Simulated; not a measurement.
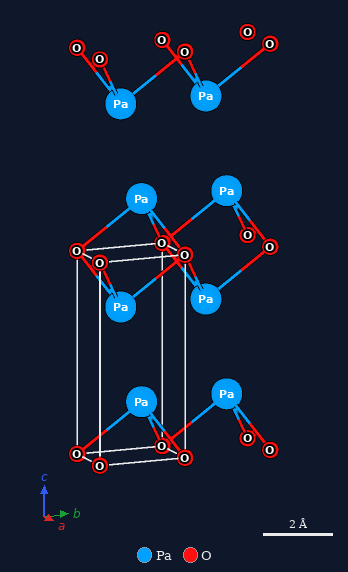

This is the input geometry for a relaxation of solid Pa2O (built on the antiCdI2 type). A ball-and-stick model of the cell of the calculation, repeated 1 × 2 × 2 with one cell outlined, seen slightly off an axis.

Case: volume 18.873 Å^3/atom.

These are results of DFT PBEsol, scalar-relativistic, plane waves, PAW, not measurements.

Input file:
```yaml
crystal:
  lattice:
    - [3.3147497833, 1.0e-10, 0.0]
    - [-1.6573748917, 2.8706575195, 0.0]
    - [0.0, 0.0, 5.9503057963]
  atoms:
    - { symbol: Pa, position: [0.3333333333, 0.6666666667, 0.2507527013], spin: 0.05 }
    - { symbol: Pa, position: [0.6666666667, 0.3333333333, 0.7492472987], spin: 0.05 }
    - { symbol: O, position: [0.0, 0.0, 0.0] }
basis:
  ecutwfc: 420
  ecutrho_ratio: 4
kpoints:
  mp_grid: { grid: [12, 12, 6] }
hamiltonian:
  xc: pbesol
scf:
  occupations: { method: gaussian, width: 0.05 }
output:
  forces: true
  stress: true
  eigenvalues: true
  populations: true
magnetization:
  spin_polarized: true
relax:
  f_tol: 0.01
  max_steps: 40
  cell: { stress_tol: 0.1, fix: [volume] }
```

> What does the optimiser find from here?

Over 2 accepted moves (4 points after the start) the energy falls by 0.3 meV per atom. Largest force component: 0.093 eV/Å at the start, 0.0053 eV/Å at the end. The pressure goes from 0.11 to 0.50 GPa. The line search rejected the trial step at point 1 of the run. At 1 point the geometry stayed and the basis and grid were re-selected for the new cell (energy shift of less than 0.05 meV per atom at most each time). The largest moves relative to the cell, 0.006 Å, are those of Pa1 and Pa2. Pa1 goes along −c. O stays in place. The drawn cell changes at constant volume: a = b 3.315 → 3.323 Å (+0.2 %), c 5.950 → 5.921 Å (−0.5 %). Some distances before and after: Pa1–Pa2 3.545 → 3.526 Å, Pa1–Pa1 3.315 → 3.323 Å, Pa1–O3 2.427 → 2.422 Å. The space group stays P-3m1 (No. 164). The program noted that the starting moments weren't kept.

Final geometry:

```
Pa O
1.0
     3.32295    0.00000    0.00000
    -1.66148    2.87776    0.00000
     0.00000    0.00000    5.92096
Pa O
2 1
Direct
  0.33333 0.66667 0.24978
  0.66667 0.33333 0.75022
  0.00000 0.00000 0.00000
```

Time and hardware: the PBEsol fixed-volume relaxation behind this (3 atoms in its input) took 27 s on 4 threads (processor not recorded). The program was a development build.
